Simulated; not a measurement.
# Liquid 67SiO₂-10B₂O₃-12K₂O-12Na₂O (mol %) at 2140 K: density of states

Liquid 67SiO₂-10B₂O₃-12K₂O-12Na₂O (mol %) at 2140 K. The cell, 134 atoms, is a snapshot of molecular dynamics with a classical force field. A revPBE calculation by the program (a plane-wave cutoff of 420 eV and the Γ point alone). The curves show what each element contributes.

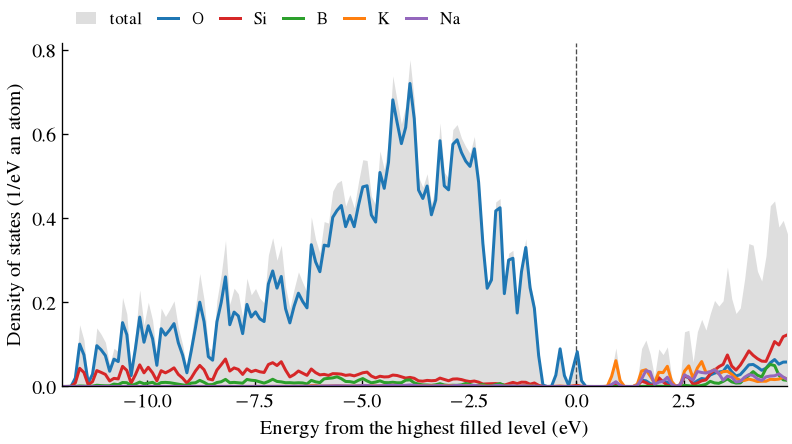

Filled and empty levels are 0.9 eV apart. Only the Γ point was run; other k-points may narrow this a little. The uppermost 1.5 eV of filled states are almost all O p. Above the gap the curves fall short of the total, since atomic orbitals describe the empty states only in part. The lone peak at 0.9 eV is a single level: the Γ point catches only the bottom of that band, and more k-points would fill the empty stretch above it. Gaps from revPBE are as a rule too small. This cell is one sample of the disorder; single levels at the edges of the gap, and with them its width, differ from sample to sample.

Measured cost: 78 s on 4 threads of Arm Neoverse V1, shared host (SCF and DOS, revPBE, K5Na5Si14B4O39, 134 atoms, k-mesh 1×1×1, cutoff 420 eV).
